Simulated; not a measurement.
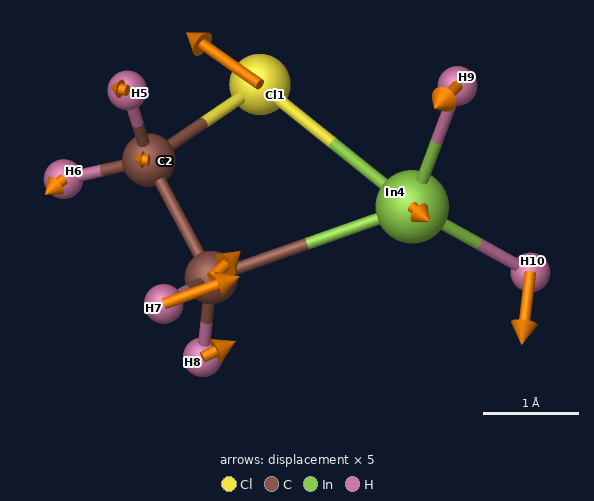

This is a relaxation of C2H6ClIn. The starting structure is drawn; orange arrows show the displacements, magnified 5 times. The two geometries are superimposed by the best rigid fit.

Style: ball-and-stick. Shown face on.

The start comes from GFN2-xTB.

Level of theory: RKS PBE0-D4/def2-TZVP. Settings: force threshold 0.005 eV/Å; at most 150 steps.

**What did the optimiser do to the structure, and how much energy did it gain?**

The largest move after the best rigid fit is that of the Cl atom, 0.22 Å. By element the largest moves are Cl 0.22 Å, H 0.17 Å, C 0.09 Å, In 0.06 Å. Among the contacts that change: Cl–In 2.664 → 2.936 Å, C–In 2.242 → 2.192 Å, C–Cl 1.792 → 1.831 Å, C–C 1.517 → 1.503 Å. Among the angles between lasting bonds that change: In–C–H 120.9° → 113.1°, H–In–H 116.1° → 122.9°, C–C–In 98.1° → 104.7°. The energy falls by 3.15 kcal/mol in 6 accepted moves (7 points after the start). Largest force component: 0.68 eV/Å at the start, 0.0028 eV/Å at the end. The line search rejected the trial step at point 4 of the run, counted from 0.

Timing: a run of the PBE0-D4/def2-TZVP relaxation behind this (10 atoms in its input) took 30 s of wall time on 4 threads of Arm Neoverse V1. Command: `dft run in.yaml --threads 4 --pin off --events-out ev --progress --plain --max-ram 10444MiB`. The host was shared, and the program was a development build.
